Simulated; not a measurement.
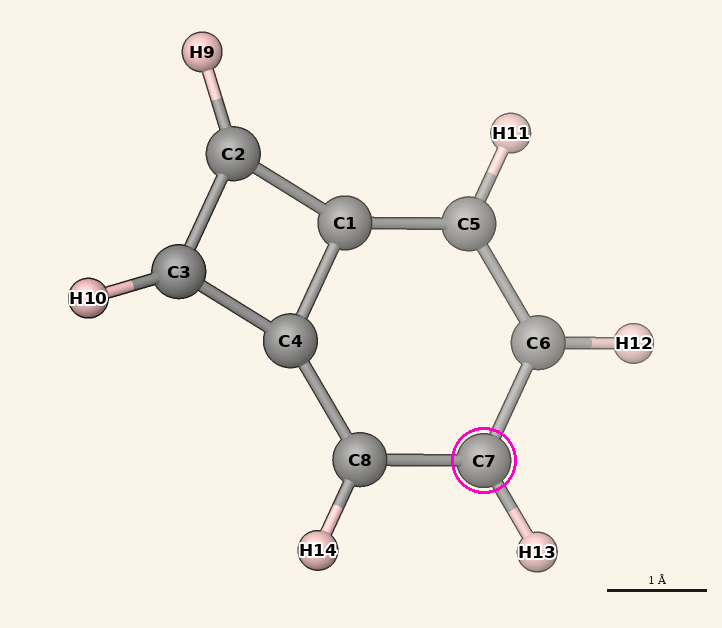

The picture comes from a calculation with the program.

Orthographic view. Depth is shown by fading: the farther an atom, the more it takes the colour of the background. Geometry: a fixed input geometry, not necessarily a minimum.

> Which atoms are bonded to the circled atom?

The circled atom is C7; it is bonded to C6, C8, H13.

> What is the shortest path along bonds from the circled atom to H10?

C7–C8–C4–C3–H10, 4 bonds; through space the two are 4.68 Å apart.

> Which atom is nearest the viewer?

H10, 1.4 Å in front of the mean position.
